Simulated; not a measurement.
## Single-point calculation of ThF2

ThF2 (3 atoms in the cell), computed with DFT, PBEsol, plane waves, PAW, no spin polarisation.

The structure was built on a prototype by a generator; it need not be a known phase.

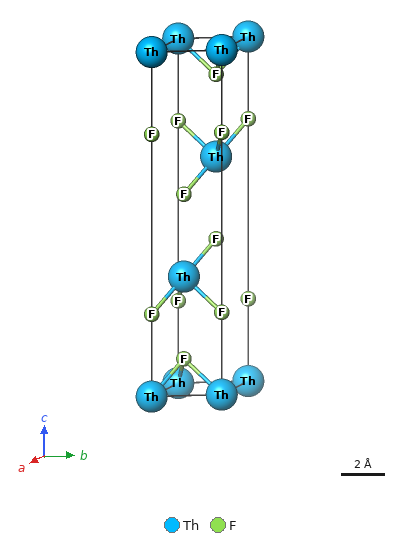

Figure 1. The input geometry (ball-and-stick view of the cell 3 times as large as that of the calculation, set on its symmetry axes, seen slightly off an axis).

**The input**
```yaml
crystal:
  lattice:
    - [1.664922211323, 0.9612432868869, 5.5269416951]
    - [-1.664922211323, 0.9612432868869, 5.5269416951]
    - [0.0, -1.922486573774, 5.5269416951]
  atoms:
    - { symbol: Th, position: [0.0, 0.0, 0.0] }
    - { symbol: F, position: [0.2388207895, 0.2388207895, 0.2388207895] }
    - { symbol: F, position: [0.7611792105, 0.7611792105, 0.7611792105] }
basis:
  ecutwfc: 420
  ecutrho_ratio: 4
kpoints:
  mp_grid: { grid: [12, 12, 12] }
hamiltonian:
  xc: pbesol
scf:
  occupations: { method: gaussian, width: 0.05 }
  n_extra_bands: 32
  convergence: { dr2_threshold: 1.0e-11 }
output:
  forces: true
  stress: true
  write_density: true
  write_potential: true
  elf: true
  volumetric_format: npy
```

Hardware: 4 threads of Arm Neoverse V1, 24 GiB of memory available, shared host.

Run as:
```bash
dft run input.yaml --threads 4 --pin off --max-ram 4096MiB --backend cpu --events-out ev --progress --plain --runs-dir out
```

**The program's output**
```
basis.fft_grid_basis auto: the FFT boxes are laid along the combinations [[1, -1, 0], [0, 1, 0], [0, -1, 1]] of the cell's own vectors, 3.330, 5.852 and 3.330 Å long. The dense box has 24×40×24 points. Along the cell's own vectors, as sized, it would have 40×40×40, 2.78 times as many. Of the 12 symmetry operations that the crystal satisfies within crystal.symmetry.tolerance (time reversal apart; of a slab, those that keep its plane) the dense box along the cell's own vectors carries 12, and the one as laid loses 8 of those. basis.fft_grid_basis: typed keeps the cell's own vectors: state it where this run's energies or levels are differenced outside the engine with another run's, or held beside a run that keeps those vectors. Those combinations have planes normal to reciprocal vector 3, as the cell's own vectors have. Each planar average written beside output.write_density, output.write_potential has a row for each plane of the box: 24. The volumetric files lie along those combinations, not along the cell's own vectors: a cube or XSF file states them, and fields.json those of NumPy files.
scf.n_extra_bands = 32 over 13 filled bands (N_el = 26.0): the run solves 45 bands
Engine: dft, aarch64-unknown-linux-gnu
Pseudopotentials: kind: paw
Pseudopotential: Th, paw, valence charge 12, recommended cutoff 420 eV (normal), Th.paw
Pseudopotential: F, paw, valence charge 7, recommended cutoff 420 eV (normal), F.paw
Functional definition: PBEsol
  exchange = pbesol_x
  correlation = pbesol_c
Crystal: 3 atoms, lattice volume = 53.072 Å³
Basis set: ecut = 420 eV, 1051 PW (Γ), FFT grids on a1−a2, a2, −a2+a3, exchange–correlation on 48×80×48 points (8 copies of the dense FFT grid, shifted against one another)
Bands: 45, of which v1, the nominal top of the filled ones, is band 13 counted from 1 (12 counted from 0)
Symmetry: 12 space group operations
Space group: R-3m (ITA 166), of the structure as read, at distance tolerance 3.8e-5 Å
k-points: 189 of 1728
Non-local potential: Th, projectors of the file, l = 0: 3, l = 1: 2, l = 2: 2, l = 3: 3
Non-local potential: F, projectors of the file, l = 0: 2, l = 1: 2, l = 2: 1
PAW form: soft (Blöchl's): semilocal exchange-correlation on the pseudo side does not see the compensation charge
PAW frozen core: Th, regenerated for the run's functional, and the local potential with it (the file was generated under x = pbe(κ = 0.804, μ = 0.2195149727645171), c = pbe(β = 0.06672455060314922))
PAW frozen core: F, regenerated for the run's functional, and the local potential with it (the file was generated under x = pbe(κ = 0.804, μ = 0.2195149727645171), c = pbe(β = 0.06672455060314922))
PAW one-centre angular grid: Th, 590 points (default); XC on 64 Gauss nodes
PAW one-centre angular grid: F, 110 points (default); XC on 64 Gauss nodes
Initial density: superposition of atomic densities (neutral atoms: chi_scale 0, normalization atom), corrected by the library's trained network
Initial wavefunctions: pseudopotential atomic-orbital guess
Functional: x = pbesol(κ = 0.804, μ = 0.12345679012345678), c = pbesol(β = 0.046)
SCF iter   1: F=—  HF=-14660.237827 eV  |F-HF|=—  |Δ(HF+E_count)|=         —  Δρ=1.12e-2  dr2=3.41e-2  ethr=1.77e-3  ⟨swp⟩=5.4  Hψ=38858  notcnv=0  defer=3332
preconditioner: auto → LDOS  [metal: Δε(μ)=0.004 eV  Ē_g=26.797 eV  σ=0.050 eV  W_gap=0.05  n_scr=16 (ndim 8)  ℏωp=25.0 eV  f_vac=0.120  D(μ)=1.63/eV (n_scr^D=16)  β→1.0]
SCF iter   2: F=—  HF=-14660.241194 eV  |F-HF|=—  |Δ(HF+E_count)|=   3.37e-3  Δρ=1.02e-2  dr2=3.13e-2  ethr=1.31e-4  ⟨swp⟩=2.0  Hψ=13897  notcnv=0  defer=4436
SCF iter   3: F=—  HF=-14660.233144 eV  |F-HF|=—  |Δ(HF+E_count)|=   8.05e-3  Δρ=2.58e-3  dr2=1.84e-3  ethr=1.20e-4  ⟨swp⟩=2.0  Hψ=7946  notcnv=0  defer=4436
SCF iter   4: F=—  HF=-14660.232856 eV  |F-HF|=—  |Δ(HF+E_count)|=   2.88e-4  Δρ=3.68e-4  dr2=4.94e-5  ethr=7.08e-6  ⟨swp⟩=2.0  Hψ=9120  notcnv=0  defer=4434
SCF iter   5: F=—  HF=-14660.232883 eV  |F-HF|=—  |Δ(HF+E_count)|=   2.72e-5  Δρ=8.64e-5  dr2=2.37e-6  ethr=1.90e-7  ⟨swp⟩=2.9  Hψ=6535  notcnv=0  defer=4434
SCF iter   6: F=—  HF=-14660.232886 eV  |F-HF|=—  |Δ(HF+E_count)|=   2.49e-6  Δρ=1.05e-5  dr2=4.86e-8  ethr=9.10e-9  ⟨swp⟩=2.8  Hψ=5856  notcnv=0  defer=4434
SCF iter   7: F=—  HF=-14660.232886 eV  |F-HF|=—  |Δ(HF+E_count)|=   3.15e-8  Δρ=2.63e-6  dr2=4.12e-9  ethr=1.87e-10  ⟨swp⟩=2.5  Hψ=6091  notcnv=0  defer=4434
SCF iter   8: F=—  HF=-14660.232886 eV  |F-HF|=—  |Δ(HF+E_count)|=  8.55e-11  Δρ=6.96e-7  dr2=1.21e-10  ethr=1.59e-11  ⟨swp⟩=2.2  Hψ=5908  notcnv=0  defer=4434
SCF iter   9: F=-14660.232886 eV  HF=-14660.232886 eV  |F-HF|=1.82e-12  |Δ(HF+E_count)|=  3.64e-11  Δρ=1.04e-7  dr2=2.88e-12  ethr=1.00e-12  ⟨swp⟩=15.7  Hψ=60734  notcnv=0
SCF 1 converged in 9 iterations: F = -14660.232886 eV  dr2 = 2.88e-12
  greatest PAW one-centre occupation: 0.978 electrons in one spin orbital (limit 2), on the Th atom at site 0 (counted from 0), in its partial waves of l = 0
SCF converged after 9 iterations
Free energy (F): -14660.232886 eV
Harris-Foulkes:  -14660.232886 eV  (|F-HF|=1.82e-12)
Internal energy: -14660.230763 eV  (E = F + TS)
E sigma→0 (E₀):  -14660.231824 eV
Entropy (-TS):   -0.002123 eV (-0.708 meV/atom)
Fermi energy:    11.243691 eV
--- Per-component energies (eV) ---
  E_band       = -77.369336
  E_kinetic    = 641.325809
  E_local      = -1654.685285  (includes V_loc(G=0)·N_el)
  E_nonlocal   = 308.507460
  E_hartree    = 594.398096
  E_xc         = -544.183024
  E_vxc        = -382.024855  (∫ρ·V_xc dr)
  E_paw        = -12261.512273  (= ΣΔE_a)
  E_vpaw       = -179.292730  (= ΣTr[D̂ρ^β])
  E_aug_tail   = 0.004026  (compensation charges beyond the density's cutoff)
  E_ewald      = -1744.307785
  E_core_change = 0.222214  (= ΣΔE_core)
  E_smearing   = -0.002123  (= −TS)
  E_closure    = 0.000000  (closes the sum)
  Σ components = -14660.232886   (vs F -14660.232886, Δ=0.00e0)
--- Forces (eV/Å), atoms counted from 1 ---
  atom   1  Th     0.00000000     0.00000000     0.00000000
  atom   2  F     -0.00000000     0.00000000    -0.00345024
  atom   3  F      0.00000000    -0.00000000     0.00345024
  max |Σ_I F_I| component: 4.34e-19 eV/Å
--- Stress (GPa, compression-positive) ---
       -0.098695       0.000000       0.000000
        0.000000      -0.098695      -0.000000
        0.000000      -0.000000      -0.121735
  P = ⅓ Tr σ = -0.1064 GPa (-1.064 kbar)
--- Band table (eV; the first three rows and the last of 189) ---
  k-point 0: bands = ["-28.8223", "-14.2823", "-13.8656", "-6.0512", "-5.2089", "-5.2089", "3.5126", "4.3256", "4.3256", "4.8476", "4.8476", "4.9303", "10.2557", "11.6091", "12.8071", "13.3920", "13.3920", "13.4421", "13.5438", "13.5438", "14.1772", "14.1772", "14.8664", "17.6558", "17.6558", "18.9749", "21.5943", "26.3650", "27.4214", "27.6857", "27.6857", "29.4754", "31.1798", "31.1798", "34.0869", "34.0869", "35.9631", "35.9631", "36.1398", "37.1892", "37.5137", "37.5137", "41.2548", "41.6899", "42.5713"]
  k-point 1: bands = ["-28.7979", "-14.2606", "-13.8832", "-6.0834", "-5.4331", "-5.2710", "3.6569", "4.2823", "4.3273", "4.7469", "4.8632", "4.9714", "10.5186", "11.4053", "12.9237", "13.1980", "13.3906", "13.4495", "13.6146", "13.6562", "14.2341", "14.3418", "15.1843", "17.1293", "17.6838", "19.6128", "21.6520", "25.8742", "26.5762", "27.7733", "29.2168", "29.4737", "30.8267", "31.1856", "33.9268", "34.5362", "35.1556", "36.0075", "36.5052", "37.2429", "37.7483", "38.2635", "40.6773", "41.6439", "42.0352"]
  k-point 2: bands = ["-28.7305", "-14.2014", "-13.9341", "-6.2040", "-5.9519", "-5.4358", "3.8055", "4.3152", "4.3383", "4.5675", "4.9140", "5.0199", "10.7889", "11.3433", "12.9608", "13.1550", "13.4618", "13.5055", "13.7002", "13.8871", "14.2938", "14.8014", "15.9870", "16.4795", "17.7781", "20.5136", "21.8707", "24.5454", "27.0040", "27.9784", "28.9790", "30.2605", "30.8789", "31.6193", "32.9925", "35.0170", "35.2776", "35.7202", "36.1426", "38.0887", "38.5350", "38.6907", "39.2103", "39.3158", "41.3329"]
  k-point 188: bands = ["-28.8219", "-14.3997", "-13.7422", "-6.0431", "-5.2100", "-5.2100", "4.1184", "4.1213", "4.4121", "4.4121", "4.7612", "4.7612", "10.4706", "11.5869", "13.4351", "13.4351", "13.5100", "13.5227", "13.5227", "13.9256", "14.1897", "14.1897", "14.8664", "15.7299", "17.5357", "17.5357", "23.4096", "28.3973", "28.3973", "28.5035", "29.7463", "30.4733", "30.4733", "30.9098", "31.1611", "33.5047", "33.6386", "33.6386", "36.0099", "36.0099", "37.6915", "39.9211", "39.9211", "40.7124", "40.7124"]
```

**File rho_z.tsv**
```
# z_ang	rho[e/angstrom^3]
# format = dft-planar-average/11
# lattice	1.664922211	0.961243287	5.526941695
# lattice	-1.664922211	0.961243287	5.526941695
# lattice	0.000000000	-1.922486574	5.526941695
# sites	3
# site	90	0.000000000	0.000000000	0.000000000
# site	9	0.000000000	-0.000000000	3.959845737
# site	9	0.000000000	-0.000000000	12.620979348
0.000000	4.477356e-1
0.243823	4.645704e-1
0.487646	5.166143e-1
0.731469	5.968388e-1
0.975293	6.770782e-1
1.219116	7.183571e-1
1.462939	6.938848e-1
1.706762	6.046283e-1
1.950585	4.776456e-1
2.194408	3.513859e-1
2.438231	2.566183e-1
2.682054	2.036365e-1
2.925878	1.874158e-1
3.169701	2.036365e-1
3.413524	2.566183e-1
3.657347	3.513859e-1
3.901170	4.776456e-1
4.144993	6.046283e-1
4.388816	6.938848e-1
4.632640	7.183571e-1
4.876463	6.770782e-1
5.120286	5.968388e-1
5.364109	5.166143e-1
5.607932	4.645704e-1
```

**File v_z.tsv**
```
# z_ang	v_es[eV]	v_tot[eV]
# format = dft-planar-average/11
# xc	pbesol
# density_cutoff_ev	1680
# datasets	Th=:simpson_from_first_knot:soft:shift=-831490	F=:simpson_from_first_knot:soft:shift=-301354
# lattice	1.664922211	0.961243287	5.526941695
# lattice	-1.664922211	0.961243287	5.526941695
# lattice	0.000000000	-1.922486574	5.526941695
# sites	3
# site	90	0.000000000	0.000000000	0.000000000
# site	9	0.000000000	-0.000000000	3.959845737
# site	9	0.000000000	-0.000000000	12.620979348
0.000000	-1.261267e0	-1.325224e1
0.243823	-1.409121e0	-1.334976e1
0.487646	-1.403815e0	-1.318907e1
0.731469	-8.953068e-1	-1.241549e1
0.975293	1.142576e-1	-1.104634e1
1.219116	1.608450e0	-9.130921e0
1.462939	3.412209e0	-6.872423e0
1.706762	5.311723e0	-4.500956e0
1.950585	7.140395e0	-2.193434e0
2.194408	8.783783e0	-9.347585e-2
2.438231	1.017564e1	1.672859e0
2.682054	1.124135e1	2.977933e0
2.925878	1.169380e1	3.511861e0
3.169701	1.124135e1	2.977933e0
3.413524	1.017564e1	1.672859e0
3.657347	8.783783e0	-9.347585e-2
3.901170	7.140395e0	-2.193434e0
4.144993	5.311723e0	-4.500956e0
4.388816	3.412209e0	-6.872423e0
4.632640	1.608450e0	-9.130921e0
4.876463	1.142576e-1	-1.104634e1
5.120286	-8.953068e-1	-1.241549e1
5.364109	-1.403815e0	-1.318907e1
5.607932	-1.409121e0	-1.334976e1
```

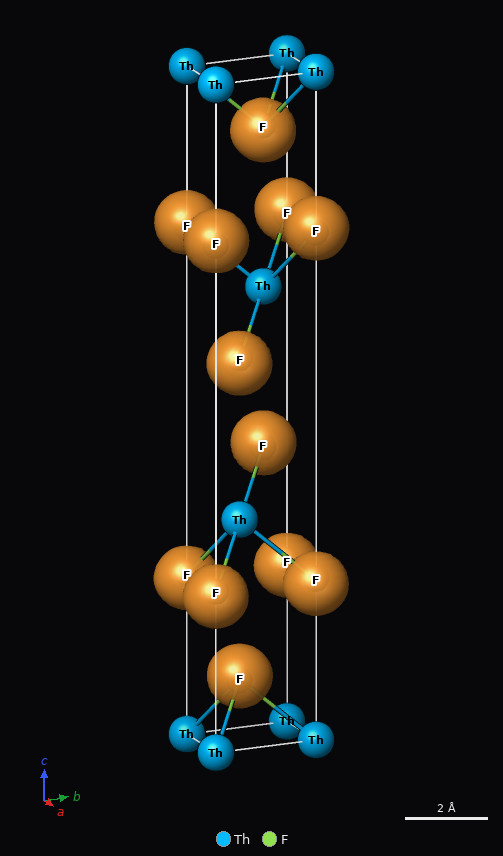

Figure 2. Isosurface of the electron localisation function at 0.7 (orange), seen slightly off an axis. Only the valence region is drawn (cores and ρ < 0.01 e/Å³ removed). Sticks mark near contacts. The outline is the cell set on symmetry axes. Values along the shortest contacts: Th–F (2.48 Å): the ELF is about 0.20 at the midpoint; no shared pair; the contact is polar. In a PAW calculation such maps are meaningful between the atoms, not at the nuclei.

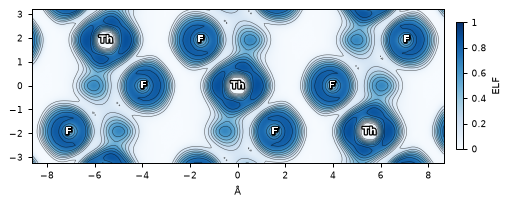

Figure 3. ELF on the (110) plane of the conventional cell. Th–F (2.48 Å): the ELF is about 0.20 at the midpoint (no shared pair; the contact is polar).The strong features right at Th lie inside the PAW spheres (semicore, d or f shells) and say nothing about bonding.

**Results in brief**

| quantity | value |
| --- | --- |
| outcome | converged |
| space group (tolerance 0.01 Å) | R-3m (166) |
| electrons treated | 26 |
| free energy | −14660.2329 eV |
| Fermi energy | 11.244 eV |
| pressure | −0.11 GPa |
| largest force (length of the vector) | 0.003 eV/Å |
| wall time | 7.1 s (CPU time 27 s) |
| peak memory | 0.6 GiB |

Settings chosen away from the usual ones: scf.n_extra_bands = 32, scf.convergence.dr2_threshold = 1e-11. Spin–orbit coupling is left out, which matters for Th.
